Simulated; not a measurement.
**C₇H₁₅CuN₂ (Cu(amdMe)(C3H6)) (charge +1, doublet): density, localisation and related maps**

Input

```
crystal:
  periodic: [false, false, false]
  atoms:
    - {symbol: Cu, position_ang: [-0.183818, -0.929145, -0.286739]}
    - {symbol: N, position_ang: [1.478693, 0.249507, -0.462647]}
    - {symbol: C, position_ang: [2.889620, 0.251687, -0.725108]}
    - {symbol: C, position_ang: [0.791979, 1.381412, -0.200284]}
    - {symbol: C, position_ang: [1.395844, 2.747391, -0.154090]}
    - {symbol: N, position_ang: [-0.503723, 1.066092, -0.000914]}
    - {symbol: C, position_ang: [-1.514234, 2.042638, 0.298778]}
    - {symbol: H, position_ang: [3.154547, 0.944472, -1.556977]}
    - {symbol: H, position_ang: [3.230406, -0.767261, -0.979859]}
    - {symbol: H, position_ang: [3.462913, 0.604638, 0.164975]}
    - {symbol: H, position_ang: [1.771345, 3.032501, -1.159823]}
    - {symbol: H, position_ang: [2.270421, 2.761277, 0.527948]}
    - {symbol: H, position_ang: [0.678209, 3.517432, 0.178126]}
    - {symbol: H, position_ang: [-2.500315, 1.551185, 0.375640]}
    - {symbol: H, position_ang: [-1.568610, 2.834762, -0.482648]}
    - {symbol: H, position_ang: [-1.302998, 2.561925, 1.262609]}
    - {symbol: C, position_ang: [-0.365691, -2.947057, -0.466629]}
    - {symbol: C, position_ang: [-1.614009, -2.413424, -0.146767]}
    - {symbol: C, position_ang: [-2.220272, -2.416132, 1.229731]}
    - {symbol: H, position_ang: [0.266787, -3.410844, 0.311702]}
    - {symbol: H, position_ang: [-0.100783, -3.175061, -1.513351]}
    - {symbol: H, position_ang: [-2.307465, -2.188257, -0.980871]}
    - {symbol: H, position_ang: [-2.763033, -1.474732, 1.449783]}
    - {symbol: H, position_ang: [-2.975611, -3.230037, 1.292446]}
    - {symbol: H, position_ang: [-1.470216, -2.594959, 2.024979]}
basis:
  gaussian: {orbitals: def2-TZVP, fitting: {mean_field: def2-universal-jkfit}, initial_orbitals: start.molden}
total_charge: 1
magnetization: {spin_polarized: true, initial_magnetization: 1}
hamiltonian: {xc: pbe0, dispersion: d4}
scf: {omitted_lower_state_checks: [starts]}
output: {orbitals: {seedname: orbitals}}
```

Launched as:

```sh
dft run in.yaml --threads 2 --pin off --events-out ev --progress --plain --max-ram 22528MiB --backend cuda --devices 0, --max-vram 18GiB
```

Geometry: PBE-D4/def2-SVP.

Method: UKS PBE0-D4/def2-TZVP.

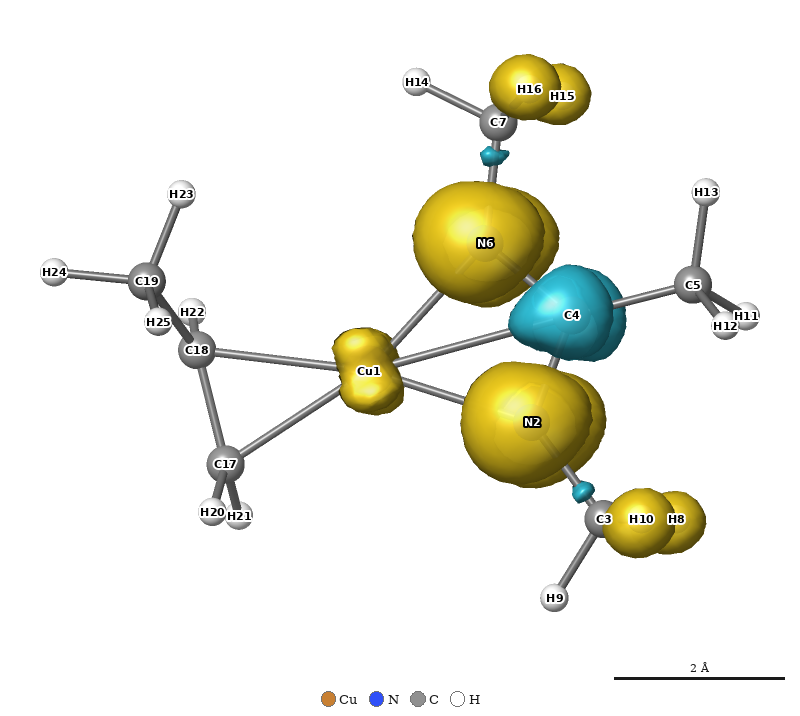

Figure 1. Isosurfaces of the spin density (α minus β) at +0.03 (yellow) and −0.03 e/Å³ (cyan), seen across its widest extent.

Which atoms carry the spin?

Answer. The unpaired spin (1 electron) lies mostly on N2 (about 0.4) and N6 (about 0.4), in electrons by Hirshfeld's partition, with opposite, polarisation-induced spin on C4.

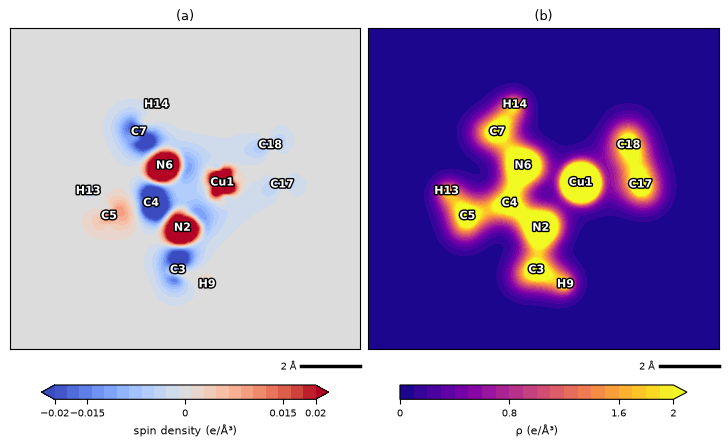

Figure 2. (a) spin density (α minus β); (b) electron density on the plane of atoms Cu1, C18 and C17.

Read the bonding off the picture.

Answer.
- The plane passes through Cu, N, C and H nuclei.
- C–N (1.35 Å): ρ at the midpoint is about 2.5 e/Å³.
- C–C (1.39 Å): ρ at the midpoint is about 2.1 e/Å³.
- C–Cu (2.03 Å): ρ at the midpoint is about 0.59 e/Å³.
- Cu–N (2.04 Å): the density is about 0.53 e/Å³ at the midpoint.
- C–H (1.10 Å): ρ is about 2 e/Å³ halfway.

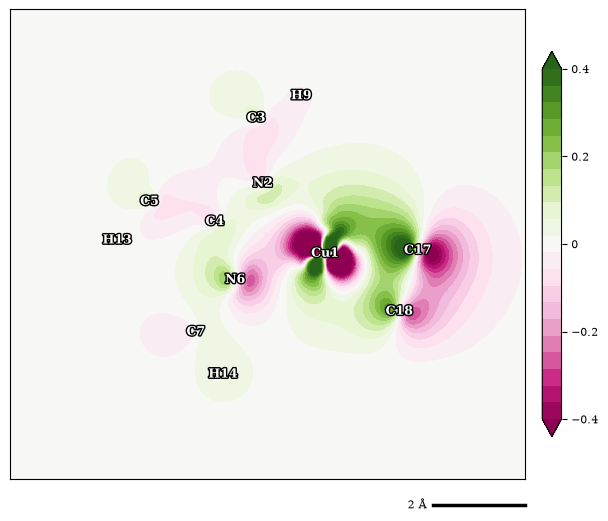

Figure 3. The HOMO−1 (α) on the plane of atoms N2, C4 and C5 (values in Å⁻³ᐟ²; the overall sign is arbitrary).

Where does this orbital lie, and at what energy?

Answer. By Hirshfeld shares it lies mainly on Cu1 (about 60 %), C17 (about 20 %) and C18 (about 5 %). Its energy is −11.49 eV.

Run time: the PBE0-D4/def2-TZVP single point behind this (25 atoms in its input) took 4.8 s of wall time on one NVIDIA H100 GPU, with 2 threads of AMD EPYC 7R13. The host and GPU were shared, so the time is rough. The program was a development build.
